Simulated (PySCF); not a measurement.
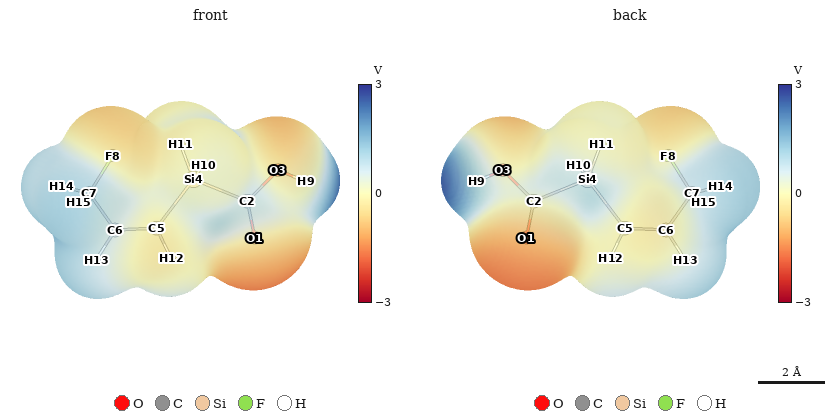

Figure. C$_{4}$H$_{7}$FO$_{2}$Si (SMILES O=C(O)[SiH2]/C=C\CF). The molecular electrostatic potential painted on the density surface at 0.002 e/bohr³, seen from the front and from behind; the colour scale runs from red (negative) to blue (positive).

Geometry: GFN2-xTB.

Level of theory: CAM-B3LYP/def2-SVPD, SCF density, gas phase in PySCF 2.14.0.

```json
{"atom": "O", "x (Å)": "-2.8208", "y (Å)": "0.4082", "z (Å)": "-1.2010"}
{"atom": "C", "x (Å)": "-2.4786", "y (Å)": "0.4277", "z (Å)": "-0.0437"}
{"atom": "O", "x (Å)": "-3.3593", "y (Å)": "0.6485", "z (Å)": "0.9422"}
{"atom": "Si", "x (Å)": "-0.7032", "y (Å)": "0.1657", "z (Å)": "0.6464"}
{"atom": "C", "x (Å)": "0.3242", "y (Å)": "-0.1207", "z (Å)": "-0.9064"}
{"atom": "C", "x (Å)": "1.6280", "y (Å)": "-0.3505", "z (Å)": "-0.9683"}
{"atom": "C", "x (Å)": "2.5617", "y (Å)": "-0.4305", "z (Å)": "0.1939"}
{"atom": "F", "x (Å)": "1.9307", "y (Å)": "-0.2387", "z (Å)": "1.3982"}
{"atom": "H", "x (Å)": "-4.2554", "y (Å)": "0.7802", "z (Å)": "0.5840"}
{"atom": "H", "x (Å)": "-0.3558", "y (Å)": "1.3905", "z (Å)": "1.3667"}
{"atom": "H", "x (Å)": "-0.7716", "y (Å)": "-0.9969", "z (Å)": "1.5315"}
{"atom": "H", "x (Å)": "-0.2219", "y (Å)": "-0.0920", "z (Å)": "-1.8415"}
{"atom": "H", "x (Å)": "2.1380", "y (Å)": "-0.5048", "z (Å)": "-1.9123"}
{"atom": "H", "x (Å)": "3.0389", "y (Å)": "-1.4176", "z (Å)": "0.2413"}
{"atom": "H", "x (Å)": "3.3408", "y (Å)": "0.3389", "z (Å)": "0.1196"}
```

Question: Describe the electrostatic potential map.

Answer: The most negative region (about −1.6 V, or −37 kcal/mol for a unit charge) lies over O1, the most positive (about +2.5 V, or +58 kcal/mol for a unit charge) over H9. O1 is a likely acceptor of a hydrogen bond.

The TDDFT CAM-B3LYP/def2-SVPD run behind this (15 atoms in its input) took 2 min on one thread of Arm Neoverse N1, with a peak memory of 1 GiB. The host was shared with other jobs.
